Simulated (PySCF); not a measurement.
## Geometry relaxation, with input and output: Si₂PH₆O (charge −1)

The run: geometry relaxation of Si₂PH₆O, charge −1, SMILES [O-]P([SiH3])[SiH3]. Method and program: PBE0-D3(BJ)/def2-SVPD geometry optimisation, gas phase (PySCF 2.14.0).

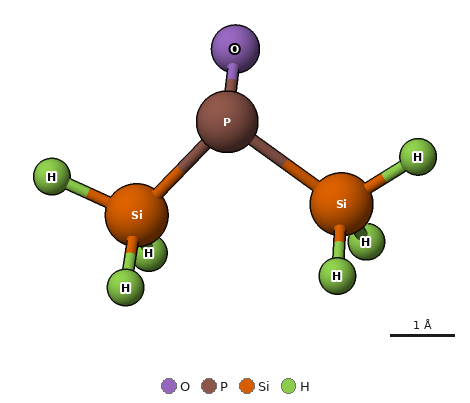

**Figure 1.** The structure as given in the input (ball-and-stick view, seen at a tilt). Bond lengths as drawn: H–Si 1.47 to 1.48 Å, O–P 1.51 Å and P–Si 2.24 Å.

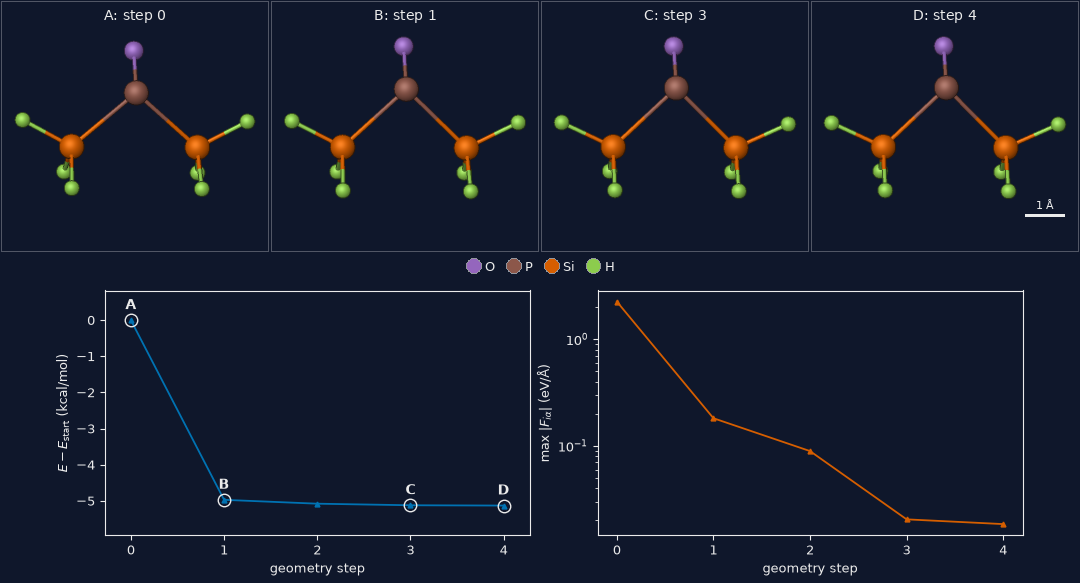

**Figure 2.** Frames of the relaxation (ball-and-stick view, seen on its broad side) above the curves, on which the letters mark them (steps are counted from 0).

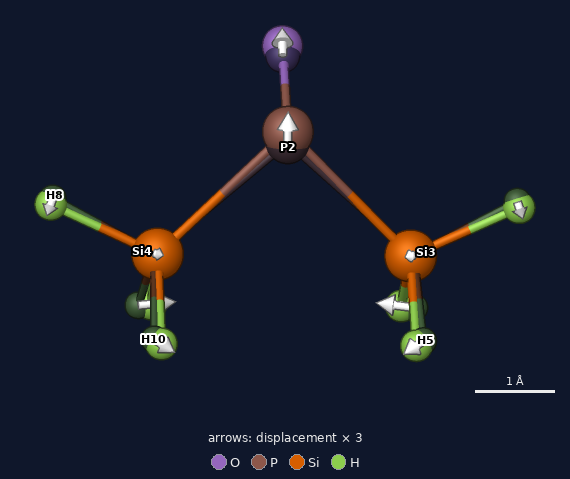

**Figure 3.** Start (faint) and end (solid) with the displacements as white arrows, magnified 3 times (ball-and-stick view, seen on its broad side). The two geometries are laid on each other by the best rigid fit. The energy falls by 5.13 kcal/mol in 4 geometry steps. Largest force component: 2.3 eV/Å at the start, 0.018 eV/Å at the end. The largest moves after the best rigid fit, 0.17 Å, are those of H6 and H9. Largest moves by element: H 0.17 Å, O 0.14 Å, P 0.14 Å, Si 0.05 Å. Among the contacts that change: P2–Si3 2.243 → 2.307 Å, O1–P2 1.506 → 1.565 Å, Si3–H5 1.470 → 1.510 Å, Si3–H6 1.480 → 1.511 Å. Among the angles that change: Si3–P2–Si4 95.0° → 88.6°, P2–Si4–H9 122.9° → 118.9°. (Atoms are counted from 1 in the order of the input.)

These pictures come from the run below.

### Input
```
{"job": {"xc": "PBE0", "basis": "def2-SVPD", "d3": "d3bj", "grid": 2, "kind": "geom"}, "charge": -1, "multiplicity": 1}
O      0.489100     2.233771    -0.689548
P      0.217183     1.273024     0.437889
Si     1.580798    -0.488977     0.178633
Si    -1.656894     0.145756    -0.060553
H      1.370783    -1.455392     1.265646
H      1.616226    -1.305507    -1.054704
H      2.986947    -0.054335     0.321416
H     -2.802495     1.079512    -0.102365
H     -1.822206    -0.626046    -1.312327
H     -1.979443    -0.801805     1.015913
```

The first line tells a small driver script what to run in PySCF; the rest is the geometry in Å.

Run as:
```bash
OMP_NUM_THREADS=1 python <driver script> task.json out
```

### Log
```
step   0  E = -998.42204975  max force = 0.043861
step   1  E = -998.42997005  max force = 0.003537
step   2  E = -998.43014040  max force = 0.001740
step   3  E = -998.43021002  max force = 0.000399
step   4  E = -998.43022272  max force = 0.000359
optimisation converged
```

### Trajectory as extended XYZ (Å, eV, eV/Å), 5 frames, from step=0 to step=4
```
10
Properties=species:S:1:pos:R:3:forces:R:3 step=0 energy=-27168.44781
O     0.4891    2.2338   -0.6895    0.5855   2.1573  -2.2554
P     0.2172    1.2730    0.4379   -0.3637  -1.0103   2.2002
Si    1.5808   -0.4890    0.1786   -0.0976  -0.0971  -0.0202
Si   -1.6569    0.1458   -0.0605    0.0590  -0.1314  -0.0120
H     1.3708   -1.4554    1.2656   -0.0963  -0.5129   0.5604
H     1.6162   -1.3055   -1.0547   -0.0644  -0.2746  -0.5677
H     2.9870   -0.0543    0.3214    0.4905   0.2430   0.0814
H    -2.8025    1.0795   -0.1024   -0.3715   0.4139   0.0214
H    -1.8222   -0.6260   -1.3123    0.0388  -0.2934  -0.5534
H    -1.9794   -0.8018    1.0159   -0.1804  -0.4946   0.5454
10
Properties=species:S:1:pos:R:3:forces:R:3 step=1 energy=-27168.66333
O     0.4899    2.3663   -0.7275   -0.0270  -0.1192   0.0462
P     0.2109    1.3859    0.4631    0.0344   0.1819   0.0349
Si    1.5353   -0.4727    0.2163    0.1380  -0.1130  -0.0331
Si   -1.6583    0.1459   -0.0228   -0.1636  -0.0540  -0.0553
H     1.3093   -1.4913    1.3126   -0.0303   0.0512  -0.0336
H     1.5199   -1.2596   -1.0794   -0.0191   0.0490   0.0443
H     2.9803   -0.0565    0.3738   -0.0386  -0.0293  -0.0134
H    -2.8512    1.0740   -0.0579    0.0237  -0.0433  -0.0102
H    -1.7525   -0.6224   -1.3263    0.0303   0.0399   0.0482
H    -1.9849   -0.8560    1.0635    0.0521   0.0369  -0.0282
10
Properties=species:S:1:pos:R:3:forces:R:3 step=2 energy=-27168.66797
O     0.4896    2.3644   -0.7278   -0.0029  -0.0254   0.0026
P     0.2125    1.3987    0.4731    0.0172   0.0895   0.0078
Si    1.5298   -0.4688    0.2168    0.0487  -0.0535   0.0005
Si   -1.6519    0.1475   -0.0219   -0.0653  -0.0299  -0.0078
H     1.2867   -1.4824    1.3098   -0.0119   0.0045   0.0007
H     1.4932   -1.2482   -1.0788   -0.0143   0.0226  -0.0008
H     2.9790   -0.0749    0.3677   -0.0025  -0.0111  -0.0028
H    -2.8567    1.0554   -0.0656   -0.0029  -0.0124  -0.0039
H    -1.7229   -0.6222   -1.3218    0.0217   0.0156   0.0013
H    -1.9604   -0.8559    1.0640    0.0120   0.0001   0.0025
10
Properties=species:S:1:pos:R:3:forces:R:3 step=3 energy=-27168.66986
O     0.4927    2.3682   -0.7317    0.0080   0.0163  -0.0162
P     0.2159    1.4170    0.4798    0.0033   0.0159  -0.0094
Si    1.5203   -0.4653    0.2194   -0.0162  -0.0052   0.0192
Si   -1.6424    0.1485   -0.0192    0.0092  -0.0092   0.0205
H     1.2588   -1.4765    1.3094    0.0061  -0.0128   0.0061
H     1.4574   -1.2328   -1.0801   -0.0040   0.0032  -0.0162
H     2.9762   -0.0988    0.3629    0.0112  -0.0027   0.0052
H    -2.8628    1.0330   -0.0738   -0.0124   0.0019   0.0026
H    -1.6834   -0.6211   -1.3182    0.0063   0.0012  -0.0164
H    -1.9341   -0.8587    1.0668   -0.0116  -0.0087   0.0047
10
Properties=species:S:1:pos:R:3:forces:R:3 step=4 energy=-27168.67020
O     0.4964    2.3703   -0.7366    0.0053   0.0051  -0.0104
P     0.2182    1.4247    0.4791    0.0002   0.0032  -0.0075
Si    1.5159   -0.4649    0.2219   -0.0185   0.0046   0.0116
Si   -1.6387    0.1493   -0.0176    0.0164  -0.0015   0.0130
H     1.2491   -1.4773    1.3098    0.0062  -0.0090   0.0015
H     1.4457   -1.2266   -1.0809    0.0002   0.0007  -0.0082
H     2.9747   -0.1087    0.3651    0.0064  -0.0014   0.0055
H    -2.8651    1.0259   -0.0746   -0.0073   0.0022   0.0035
H    -1.6702   -0.6185   -1.3183    0.0003   0.0010  -0.0090
H    -1.9274   -0.8604    1.0674   -0.0094  -0.0048   0.0002
```

### Key numbers

```json
{"quantity": "outcome", "value": "converged"}
{"quantity": "total energy", "value": "−998.430223 hartree"}
{"quantity": "point group", "value": "Cs"}
{"quantity": "hardware", "value": "1 CPU thread, shared host"}
{"quantity": "wall time", "value": "40 s"}
{"quantity": "peak memory", "value": "0.61 GiB"}
```

Hardware: one thread of Arm Neoverse V1. The machine was shared with other jobs.
